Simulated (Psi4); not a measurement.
## Run report: AlNH₃, property calculation

AlNH₃, multiplicity 2, computed with CASSCF/cc-pVDZ, ROHF (Psi4 1.11).

The geometry comes from this level: PBE0-D4/def2-TZVP.

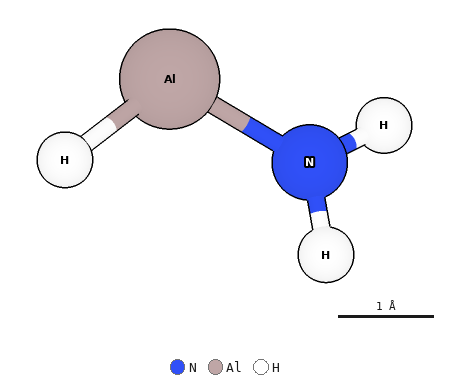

**Figure 1.** The structure (ball-and-stick view, seen at a tilt). Sticks mark near contacts. Bond lengths as drawn: Al–H 1.60 Å, Al–N 1.77 Å and H–N 1.01 Å.

**Summary**

- outcome: converged
- total energy: −298.196541 hartree
- SCF energy: −298.107110 hartree
- CASSCF energy: −298.196541 hartree
- correlation energy: −0.089431 hartree
- basis functions: 47
- hardware: 1 thread of Intel Xeon (Sapphire Rapids), 16 GiB of memory available, shared host
- wall time: 7.2 s
- peak memory: 0.25 GiB

Further notes kept with the run: active space taken by orbital order; may be a local solution.

**Input (calc.in)**
```
memory 1600 mb

molecule {
  0 2
  N     -0.116600    -0.660800     0.175100
  Al     0.836600     0.833900     0.120800
  H      0.148500    -1.505300     0.655500
  H     -1.010300    -0.782800    -0.277400
  H      0.191800     2.041400    -0.715400
  symmetry c1
}

set {
  basis cc-pVDZ
  reference rohf
  puream true
  scf_type df
  restricted_docc [7]
  active [9]
  mcscf_type df
  mcscf_maxiter 80
  mcscf_r_convergence 0.0001
  mcscf_e_convergence 1e-06
  nat_orbs true
  maxiter 100
}

E, wfn = energy("casscf", return_wfn=True)
oeprop(wfn, "DIPOLE", "QUADRUPOLE", "MULLIKEN_CHARGES", "LOWDIN_CHARGES", title="CASSCF")
```

Command:
```bash
psi4 calc.in calc.out -n 1
```

**The program's output**
```
Psi4 1.11 release

   => Loading Basis Set <=

    Name: CC-PVDZ
    Role: ORBITAL
    Keyword: BASIS

         ---------------------------------------------------------
                                   SCF
                             ROHF Reference
                        1 Threads,   1525 MiB Core
         ---------------------------------------------------------

  ==> Geometry <==

    Molecular point group: c1
    Full point group: C1

    Geometry (in Angstrom), charge = 0, multiplicity = 2:

       Center              X                  Y                   Z               Mass
    ------------   -----------------  -----------------  -----------------  -----------------
         N           -0.577077949043    -0.956155784408     0.053045872717    14.003074004430
         AL           0.376122050957     0.538544215592    -0.001254127283    26.981538530000
         H           -0.311977949043    -1.800655784408     0.533445872717     1.007825032230
         H           -1.470777949043    -1.078155784408    -0.399454127283     1.007825032230
         H           -0.268677949043     1.746044215592    -0.837454127283     1.007825032230

  Running in c1 symmetry.

  Rotational constants: A =      5.08033  B =      0.45751  C =      0.41972 [cm^-1]
  Rotational constants: A = 152304.41913  B =  13715.89504  C =  12582.74593 [MHz]
  Nuclear repulsion =   46.235092034097001

  Charge       = 0
  Multiplicity = 2
  Electrons    = 23
  Nalpha       = 12
  Nbeta        = 11

  ==> Algorithm <==

  SCF Algorithm Type is DF.
  DIIS enabled.
  MOM disabled.
  Fractional occupation disabled.
  Guess Type is SAD.
  Energy threshold   = 1.00e-08
  Density threshold  = 1.00e-08
  Integral threshold = 1.00e-12

  ==> Primary Basis <==

  Basis Set: CC-PVDZ
    Blend: CC-PVDZ
    Number of shells: 23
    Number of basis functions: 47
    Number of Cartesian functions: 49
    Spherical Harmonics?: true
    Max angular momentum: 2

   => Loading Basis Set <=

    Name: (CC-PVDZ AUX)
    Role: JKFIT
    Keyword: DF_BASIS_SCF

  ==> Integral Setup <==

  DFHelper Memory: AOs need 0.005 GiB; user supplied 1.118 GiB.
  SCF_SUBTYPE=INCORE selected. In-core MEM_DF algorithm will be used.
  Using in-core AOs.

  ==> MemDFJK: Density-Fitted J/K Matrices <==

    J tasked:                   Yes
    K tasked:                   Yes
    wK tasked:                   No
    Memory [MiB]:              1144
    Algorithm:                 Core
    Schwarz Cutoff:           1E-12
    Mask sparsity (%):       0.0000
    Fitting Condition:        1E-10

   => Auxiliary Basis Set <=

  Basis Set: (CC-PVDZ AUX)
    Blend: CC-PVDZ-JKFIT
    Number of shells: 87
    Number of basis functions: 251
    Number of Cartesian functions: 286
    Spherical Harmonics?: true
    Max angular momentum: 3

  Minimum eigenvalue in the overlap matrix is 1.9346285831E-02.
  Reciprocal condition number of the overlap matrix is 4.2997837866E-03.
    Using symmetric orthogonalization.

  ==> Pre-Iterations <==

  SCF Guess: Superposition of Atomic Densities via on-the-fly atomic UHF (no occupation information).

   -------------------------
    Irrep   Nso     Nmo
   -------------------------
     A         47      47
   -------------------------
    Total      47      47
   -------------------------

  ==> Iterations <==

                           Total Energy        Delta E     RMS |[F,P]|

   @DF-ROHF iter SAD:  -297.29646663951934   -2.97296e+02   0.00000e+00
   @DF-ROHF iter   1:  -297.99865457880372   -7.02188e-01   7.17765e-03 DIIS
   @DF-ROHF iter   2:  -298.06672074317197   -6.80662e-02   4.54394e-03 DIIS
   @DF-ROHF iter   3:  -298.10632223621008   -3.96015e-02   4.20818e-04 DIIS
   @DF-ROHF iter   4:  -298.10707483748450   -7.52601e-04   8.77782e-05 DIIS
   @DF-ROHF iter   5:  -298.10710822336995   -3.33859e-05   1.61355e-05 DIIS
   @DF-ROHF iter   6:  -298.10710966563437   -1.44226e-06   3.74330e-06 DIIS
   @DF-ROHF iter   7:  -298.10710976718127   -1.01547e-07   1.03384e-06 DIIS
   @DF-ROHF iter   8:  -298.10710977753001   -1.03487e-08   2.43555e-07 DIIS
   @DF-ROHF iter   9:  -298.10710977805712   -5.27109e-10   4.03411e-08 DIIS
   @DF-ROHF iter  10:  -298.10710977806735   -1.02318e-11   8.74967e-09 DIIS
  Energy and wave function converged.

  ==> Post-Iterations <==

    Orbital Energies [Eh]
    ---------------------

    Doubly Occupied:

       1A    -58.473578     2A    -15.527512     3A     -4.888069
       4A     -3.202106     5A     -3.200982     6A     -3.200212
       7A     -1.101989     8A     -0.632510     9A     -0.584354
      10A     -0.452398    11A     -0.394565

    Singly Occupied:

      12A     -0.112676

    Virtual:

      13A      0.077892    14A      0.139920    15A      0.188309
      16A      0.246172    17A      0.265437    18A      0.305828
      19A      0.374307    20A      0.378745    21A      0.420690
      22A      0.430365    23A      0.450783    24A      0.508896
      25A      0.546793    26A      0.776723    27A      0.837706
      28A      0.922188    29A      1.001714    30A      1.083681
      31A      1.159934    32A      1.210963    33A      1.415125
      34A      1.496215    35A      1.695216    36A      1.758766
      37A      1.758859    38A      1.947360    39A      2.047234
      40A      2.095960    41A      2.329131    42A      2.380071
      43A      2.453980    44A      2.575837    45A      2.746699
      46A      3.140826    47A      3.315815

    Final Occupation by Irrep:
              A
    DOCC [    11 ]
    SOCC [     1 ]
    NA   [    12 ]
    NB   [    11 ]

  @DF-ROHF Final Energy:  -298.10710977806735

   => Energetics <=

    Nuclear Repulsion Energy =             46.2350920340970006
    One-Electron Energy =                -505.0667876202670072
    Two-Electron Energy =                 160.7245858081026029
    Total Energy =                       -298.1071097780674108

Computation Completed

Properties will be evaluated at   0.000000,   0.000000,   0.000000 [a0]

Properties computed using the SCF density matrix

 Multipole Moments:

 ------------------------------------------------------------------------------------
     Multipole            Electronic (a.u.)      Nuclear  (a.u.)        Total (a.u.)
 ------------------------------------------------------------------------------------

 L = 1.  Multiply by 2.5417464519 to convert [e a0] to [Debye]
 Dipole X            :          2.2135932           -2.2703034           -0.0567102
 Dipole Y            :          1.1228824           -1.5586141           -0.4357317
 Dipole Z            :          0.7979838           -0.6584655            0.1395183
 Magnitude           :                                                    0.4610244

 ------------------------------------------------------------------------------------

	total time  =          0 seconds =       0.00 minutes
  Constructing Basis Sets for MCSCF...

   => Loading Basis Set <=

    Name: (CC-PVDZ AUX)
    Role: JKFIT
    Keyword: DF_BASIS_SCF

         ---------------------------------------------------------
                Multi-Configurational Self-Consistent Field
                            (a 'D E T C I' module)

         ---------------------------------------------------------

Warning: iopen=0,opentype!=closed. Making iopen=1

   ==> Parameters <==

    EX LEVEL       =        9      H0 BLOCKSIZE  =     1000
    VAL EX LEVEL   =        0      H0 GUESS SIZE =     1000
    H0COUPLINGSIZE =        0      H0 COUPLING   =       NO
    MAXITER        =       12      NUM PRINT     =       20
    NUM ROOTS      =        1      ICORE         =        1
    PRINT LVL      =        1      FCI           =      YES
    R CONV         = 1.00e-07      MIXED         =      YES
    E CONV         = 1.00e-06      MIXED4        =      YES
    R4S            =       NO      REPL OTF      =       NO
    DIAG METHOD    =      SEM      FOLLOW ROOT   =        0
    PRECONDITIONER = DAVIDSON      UPDATE        = DAVIDSON
    S              =   0.5000      Ms0           =       NO
    GUESS VECTOR   =  H0BLOCK      OPENTYPE      = HIGHSPIN
    COLLAPSE SIZE  =        1      HD AVG        = EVANGELISTI
    MAX NUM VECS   =       13      REF SYM       =     AUTO
    IOPEN        =      YES

    EX ALLOW       =  1  1  1  1  1  1  1  1  1
    STATE AVERAGE  =  0(1.00)

   ==> CI Orbital and Space information <==

   ------------------------------------
               Space    Total     A
   ------------------------------------
                 Nso       47    47
                 Nmo       47    47
               Ndocc       11    11
               Nsocc        1     1
   ------------------------------------
               MCSCF Spaces
   ------------------------------------
         Frozen DOCC        0     0
     Restricted DOCC        7     7
              Active        9     9
     Restricted UOCC       31    31
         Frozen UOCC        0     0
   ------------------------------------

   ==> Setting up CI strings <==

    There are 126 alpha and 126 beta strings
    The CI space requires 15876 (1.59E+04) determinants and 1 blocks

   ==> Setting up DF-MCSCF integrals <==

  DFHelper Memory: AOs need 0.005 GiB; user supplied 1.192 GiB.
  SCF_SUBTYPE=INCORE selected. In-core MEM_DF algorithm will be used.
  Using in-core AOs.

  ==> MemDFJK: Density-Fitted J/K Matrices <==

    J tasked:                   Yes
    K tasked:                   Yes
    wK tasked:                   No
    Memory [MiB]:              1220
    Algorithm:                 Core
    Schwarz Cutoff:           1E-12
    Mask sparsity (%):       0.0000
    Fitting Condition:        1E-10

   => Auxiliary Basis Set <=

  Basis Set: (CC-PVDZ AUX)
    Blend: CC-PVDZ-JKFIT
    Number of shells: 87
    Number of basis functions: 251
    Number of Cartesian functions: 286
    Spherical Harmonics?: true
    Max angular momentum: 3

  DFHelper Memory: AOs need 0.005 GiB; user supplied 1.192 GiB.
  SCF_SUBTYPE=INCORE selected. In-core MEM_DF algorithm will be used.
  Using in-core AOs.

   ==> Starting DF-MCSCF iterations <==

           Iter         Total Energy       Delta E   Orb RMS    CI RMS  NCI NORB
   @DF-MCSCF  1:   -298.115904805955   -8.7950e-03  2.10e-03  4.83e-07   11    1  Initial CI
      Warning! Maxstep = 0.55, scaling to 0.50
   @DF-MCSCF  2:   -298.152411751490   -3.6507e-02  4.59e-03  1.16e-06   12    1  TS
   @DF-MCSCF  3:   -298.180352677938   -2.7941e-02  3.34e-03  4.01e-06   11    1  TS
   @DF-MCSCF  4:   -298.192553728326   -1.2201e-02  1.67e-03  2.87e-06   11    1  TS, DIIS
   @DF-MCSCF  5:   -298.195099779776   -2.5461e-03  7.31e-04  1.08e-06   11    1  TS, DIIS
   @DF-MCSCF  6:   -298.195916974960   -8.1720e-04  4.40e-04  7.16e-07   11    1  TS, DIIS
   @DF-MCSCF  7:   -298.196134032281   -2.1706e-04  3.25e-04  2.28e-07   12    1  TS, DIIS
   @DF-MCSCF  8:   -298.196346725060   -2.1269e-04  1.65e-04  2.88e-07   12    1  TS, DIIS
   @DF-MCSCF  9:   -298.196451953709   -1.0523e-04  1.08e-04  0.00e+00   12    1  TS, DIIS
   @DF-MCSCF 10:   -298.196511888129   -5.9934e-05  7.41e-05  0.00e+00   12    1  TS, DIIS
   @DF-MCSCF 11:   -298.196534063570   -2.2175e-05  4.08e-05  6.74e-08   11    1  TS, DIIS
   @DF-MCSCF 12:   -298.196540240012   -6.1764e-06  1.79e-05  2.86e-08   12    1  TS, DIIS
   @DF-MCSCF 13:   -298.196540795141   -5.5513e-07  8.88e-06  1.20e-08   12    1  TS, DIIS

          @DF-MCSCF has converged!

   @DF-MCSCF Final Energy: -298.196540795140947

   Computing CI Natural Orbitals

   ==> Starting CI iterations <==

    H0 Block Eigenvalue = -298.18727309

    Simultaneous Expansion Method (Block Davidson Method)
    Using 1 initial trial vectors

     Iter   Root       Total Energy       Delta E      C RMS

   @CI  0:     0   -298.187273087497   -1.7548E+01   1.6188E-01
   @CI  1:     0   -298.196002118640   -8.7290E-03   3.9886E-02
   @CI  2:     0   -298.196454370061   -4.5225E-04   1.4771E-02
   @CI  3:     0   -298.196532267779   -7.7898E-05   4.9344E-03
   @CI  4:     0   -298.196539742024   -7.4742E-06   1.7479E-03
   @CI  5:     0   -298.196540664526   -9.2250E-07   6.1688E-04 c

   ==> Energetics <==

    SCF energy =         -298.107109778067411
    Total MCSCF energy = -298.196540795140947

   ==> MCSCF root 0 information <==

    MCSCF Root 0 energy =  -298.196540664526140

   Active Space Natural occupation numbers:

         A   1.982495         A   1.979447         A   1.974286
         A   1.973017         A   1.001881         A   0.026692
         A   0.023914         A   0.021298         A   0.016971

   The 20 most important determinants:

    *   1    0.976846  (    0,    0)  8AX 9AX 10AX 11AX 12AA
    *   2    0.079295  (    2,    5)  8AX 9AX 10AX 12AA 13AX
    *   3    0.063972  (   24,   37)  8AX 10AX 11AX 12AA 15AX
    *   4    0.049161  (    8,   16)  8AX 9AX 11AX 12AA 14AX
    *   5   -0.034524  (    2,   37)  8AX 9AA 10AX 11AB 12AA 13AA 15AB
    *   6   -0.034432  (   24,    5)  8AX 9AB 10AX 11AA 12AA 13AB 15AA
    *   7    0.031736  (   10,   18)  9AX 10AX 11AX 12AA 14AX
    *   8    0.031195  (   58,   71)  8AX 9AX 11AX 12AA 16AX
    *   9    0.030810  (    8,    2)  8AX 9AX 11AX 12AX 14AA
    *  10    0.030774  (   60,   16)  8AB 9AX 10AA 11AX 12AA 14AB 16AA
    *  11    0.030331  (    8,   73)  8AA 9AX 10AB 11AX 12AA 14AA 16AB
    *  12    0.030037  (   10,   71)  8AB 9AX 10AA 11AX 12AA 14AA 16AB
    *  13    0.029580  (   58,   18)  8AA 9AX 10AB 11AX 12AA 14AB 16AA
    *  14    0.026874  (   60,   73)  9AX 10AX 11AX 12AA 16AX
    *  15   -0.025923  (   24,   36)  8AX 9AB 10AA 11AX 12AA 15AX
    *  16   -0.025783  (   23,   37)  8AX 9AA 10AB 11AX 12AA 15AX
    *  17    0.025215  (    2,   73)  8AA 9AX 10AX 11AB 12AA 13AA 16AB
    *  18    0.025052  (    2,   16)  8AX 9AX 10AA 11AB 12AA 13AA 14AB
    *  19    0.025034  (   60,    5)  8AB 9AX 10AX 11AA 12AA 13AB 16AA
    *  20    0.024635  (    8,    5)  8AX 9AX 10AB 11AA 12AA 13AB 14AA

Properties will be evaluated at   0.000000,   0.000000,   0.000000 [a0]

Properties computed using the CASSCF density matrix

 Multipole Moments:

 ------------------------------------------------------------------------------------
     Multipole            Electronic (a.u.)      Nuclear  (a.u.)        Total (a.u.)
 ------------------------------------------------------------------------------------

 L = 1.  Multiply by 2.5417464519 to convert [e a0] to [Debye]
 Dipole X            :          2.0803313           -2.2703034           -0.1899721
 Dipole Y            :          1.0583648           -1.5586141           -0.5002493
 Dipole Z            :          0.7487527           -0.6584655            0.0902872
 Magnitude           :                                                    0.5426698

 ------------------------------------------------------------------------------------

Properties will be evaluated at   0.000000,   0.000000,   0.000000 [a0]

Properties computed using the CASSCF density matrix

 Multipole Moments:

 ------------------------------------------------------------------------------------
     Multipole            Electronic (a.u.)      Nuclear  (a.u.)        Total (a.u.)
 ------------------------------------------------------------------------------------

 L = 1.  Multiply by 2.5417464519 to convert [e a0] to [Debye]
 Dipole X            :          2.0803313           -2.2703034           -0.1899721
 Dipole Y            :          1.0583648           -1.5586141           -0.5002493
 Dipole Z            :          0.7487527           -0.6584655            0.0902872
 Magnitude           :                                                    0.5426698

 L = 2.  Multiply by 1.3450342976 to convert [e a0^2] to [Debye ang]
 Quadrupole XX       :        -38.1167543           23.2223487          -14.8944056
 Quadrupole XY       :        -28.4817502           29.1901075            0.7083573
 Quadrupole XZ       :         -1.8835024            1.5201203           -0.3633821
 Quadrupole YY       :        -78.0440760           62.9345792          -15.1094968
 Quadrupole YZ       :          8.9549061           -8.4131845            0.5417216
 Quadrupole ZZ       :        -19.3207558            4.1609155          -15.1598403
 Traceless XX        :          7.0437744           -6.8835991            0.1601753
 Traceless YY        :        -32.8835473           32.8286314           -0.0549159
 Traceless ZZ        :         25.8397729          -25.9450323           -0.1052594

 ------------------------------------------------------------------------------------
  Mulliken Charges: (a.u.)
   Center  Symbol    Alpha    Beta     Spin     Total
       1     N     3.72554  3.70696  0.01859 -0.43250
       2    AL     6.77563  5.87547  0.90016  0.34890
       3     H     0.44129  0.44609 -0.00480  0.11261
       4     H     0.44360  0.43470  0.00890  0.12171
       5     H     0.61394  0.53679  0.07715 -0.15073

   Total alpha = 12.00000, Total beta = 11.00000, Total charge =  0.00000

  Lowdin Charges: (a.u.)
   Center  Symbol    Alpha    Beta     Spin     Total
       1     N     3.57622  3.55412  0.02210 -0.13034
       2    AL     6.88150  5.97284  0.90867  0.14566
       3     H     0.47557  0.47395  0.00162  0.05049
       4     H     0.47648  0.46608  0.01040  0.05744
       5     H     0.59023  0.53301  0.05722 -0.12325

  Total alpha = 12.00000, Total beta = 11.00000, Total charge =  0.00000

    Psi4 run time: 0:00:06.33
```
